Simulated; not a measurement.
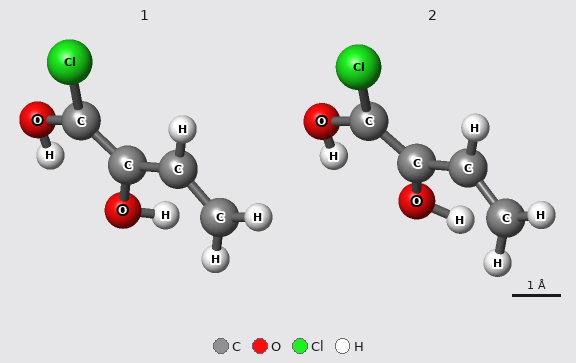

Two geometries of C4H5ClO2, drawn at one scale. One is the start of a relaxation, the other its converged end. The picture is a ball-and-stick view, seen from a free direction.

Theory: RKS PBE/6-31G*. (no spin polarisation; force threshold 0.015 eV/Å; at most 40 steps)

Which of the two is the end point?

Answer. Structure 1 is the relaxed one. The run was meant to prepare an end point of a later path (torsion) calculation, from a guessed geometry; whether the relaxed structure still is that end point isn't judged here. The energy falls by 12.8 kcal/mol in 8 geometry steps. The largest force component goes from 5.1 to 0.015 eV/Å. An O atom moves most after the best rigid fit: 0.27 Å. Largest moves by element: O 0.27 Å, H 0.20 Å, Cl 0.19 Å, C 0.14 Å. Near-neighbour distances that change, for instance: C–O 1.293 → 1.404 Å, C–O 1.410 → 1.353 Å, C–H 1.036 → 1.092 Å, C–H 1.137 → 1.095 Å. Bond angles that change, for instance: O–C–C 117.8° → 112.6°, H–C–H 121.6° → 116.8°, C–C–H 115.3° → 119.9°. Among other motions, groups turn about C–O by about 30°.

Timing: the PBE/6-31G* relaxation behind this (12 atoms in its input) took 21 s on 2 threads of Intel Xeon Platinum 8488C (Sapphire Rapids), with a peak memory of 0.18 GiB. Launch command: `dft run input.yaml --threads 2 --pin off --max-ram 3072MiB --backend cpu --events-out ev --progress --plain --runs-dir out`. The host was shared, and the program was a development build.
